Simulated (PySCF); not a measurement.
**C$_{5}$H$_{8}$O$_{2}$Si: density, localisation and related maps**

Input

```
{"job": {"kind": "uv", "xc": "B3LYP", "basis": "def2-SVPD", "nstates": 8, "ntriplets": 3}, "charge": 0, "multiplicity": 1}
O     -0.302790    -0.117650    -1.911138
Si     0.563869    -0.073108    -0.539997
C     -0.616163     0.309218     0.854235
C     -1.914057     1.009675     0.557661
C     -1.922303    -0.432657     0.925731
C      2.074703    -1.182030    -0.270803
C      2.792869    -0.071534    -0.421256
O      1.922755     0.965213    -0.684150
H      0.132337    -0.067234    -2.760055
H     -0.160300     0.544942     1.807252
H     -2.275505     1.729297     1.276722
H     -2.121748     1.270040    -0.467485
H     -2.135865    -1.150727     0.150564
H     -2.291302    -0.715988     1.900095
H      2.403968    -2.173532    -0.036657
H      3.841934     0.165020    -0.392130
```

Command:

```sh
OMP_NUM_THREADS=1 python probes_run.py task.json out
```

Geometry: GFN2-xTB.

These are results of B3LYP/def2-SVPD, SCF density, gas phase (PySCF 2.14.0), not measurements.

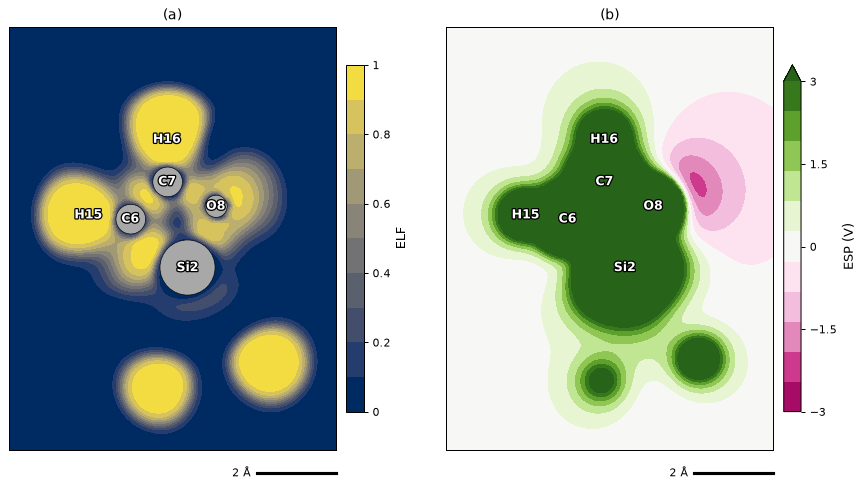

Figure 1. (a) ELF; (b) molecular electrostatic potential on the plane of atoms Si2, C6 and C7. Grey discs cover the atomic cores in the ELF map.

**Interpret the plot.**

- The section cuts through Si, C, O and H sites.
- C–C (1.33 Å): the ELF peaks at about 0.90 between the atoms; a short, multiple covalent bond.
- C–O (1.38 Å): the ELF peaks at about 0.90 between the atoms: a polar covalent bond.
- C–Si (1.89 Å): the ELF peaks at about 0.90 between the atoms, as expected for a covalent bond.
- Si–O (1.72 Å): the ELF peaks at about 0.90 between the atoms, as expected for a polar covalent bond.
- The ELF also peaks beside O8, away from the bonds: lone-pair regions.
- In this plane, outside the dense part of the molecule, the potential is most negative (−2.1 V) near O8.

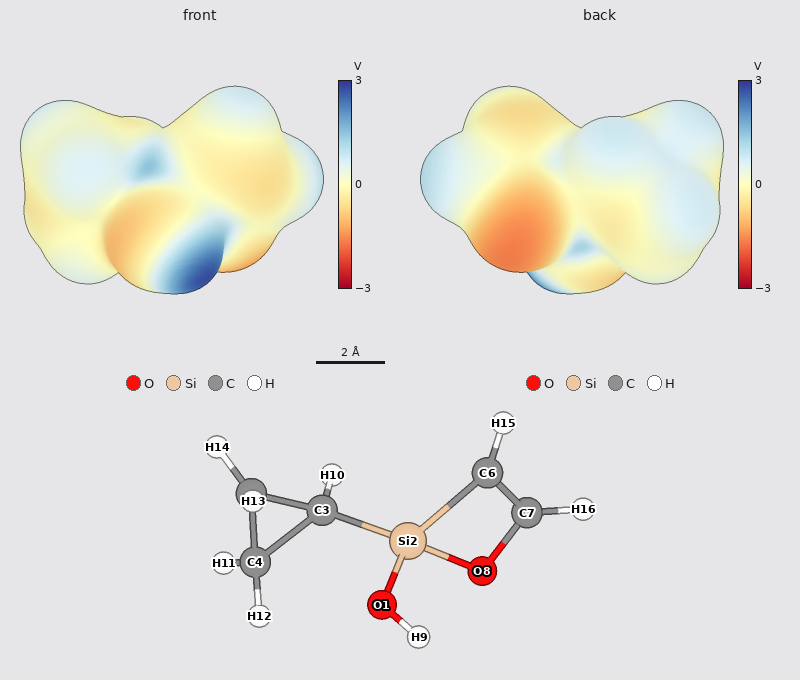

Figure 2. The electrostatic potential painted on the density surface at 0.002 e/bohr³, seen from the front and from behind; the colour scale runs from red (negative) to blue (positive). The bare structure is drawn below in the same view.

**Which sites attract a positive test charge, and which a negative one?**

A positive charge is drawn to the negative regions and a negative charge to the positive ones. The most negative region (about −1.6 V) lies over O8, the most positive (about +2.6 V) over H9. O8 is a likely acceptor of a hydrogen bond.

Timing: the TDDFT B3LYP/def2-SVPD run behind this (16 atoms in its input) took 1.7 min (wall time) on one thread of Arm Neoverse N1, with a peak memory of 0.94 GiB. The host was shared with other jobs.
